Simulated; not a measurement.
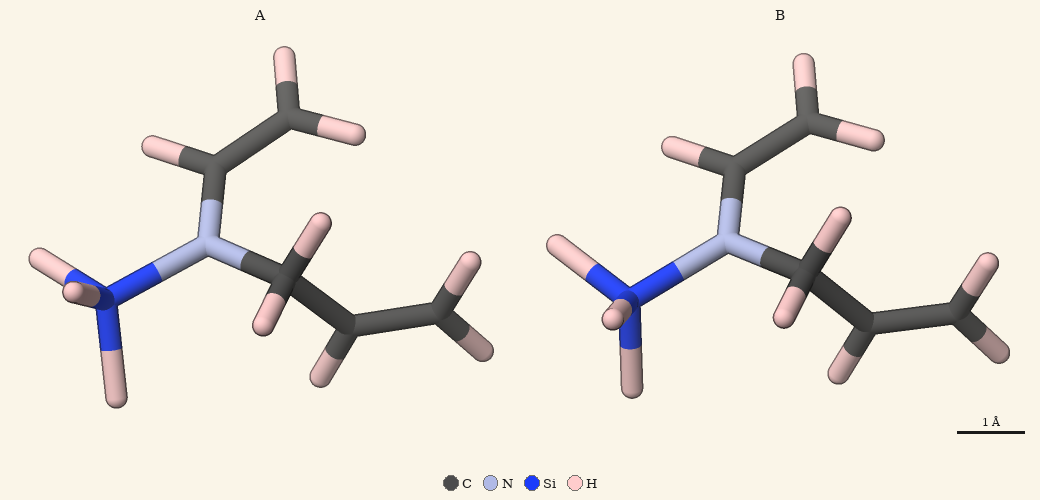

Two geometries of C$_{5}$H$_{11}$NSi, drawn at one scale. One is the start of a relaxation, the other its converged end. Style: stick. Shown at a tilt.

Level of theory: RKS PBE0-D4/def2-TZVP. Settings: force threshold 0.005 eV/Å; at most 150 steps.

Which one is relaxed?

Structure B is the relaxed one. The start comes from PBE-D4/def2-SVP. After 23 accepted moves (25 points after the start) the energy has fallen by 9.93 kJ/mol. Largest force component: 0.57 eV/Å at the start, 0.0017 eV/Å at the end. The line search rejected the trial steps at points 3, 19 of the run, counted from 0. The largest move after the best rigid fit is that of an H atom, 0.50 Å. Largest moves by element: H 0.50 Å, C 0.11 Å, Si 0.06 Å, N 0.06 Å. Among the contacts that change: N–Si 1.765 → 1.732 Å, C–C 1.354 → 1.334 Å, C–C 1.342 → 1.323 Å, C–H 1.114 → 1.097 Å. Among the angles between lasting bonds that change: N–Si–H 111.7° → 108.9°, N–Si–H 110.2° → 112.7°. Among other motions, groups turn about N–Si by about 20°. The run took about 50 s of wall time on a shared GPU.

Hardware: one NVIDIA H100 GPU, with 2 threads of AMD EPYC 7R13. The host and GPU were shared, and the program was a development build.
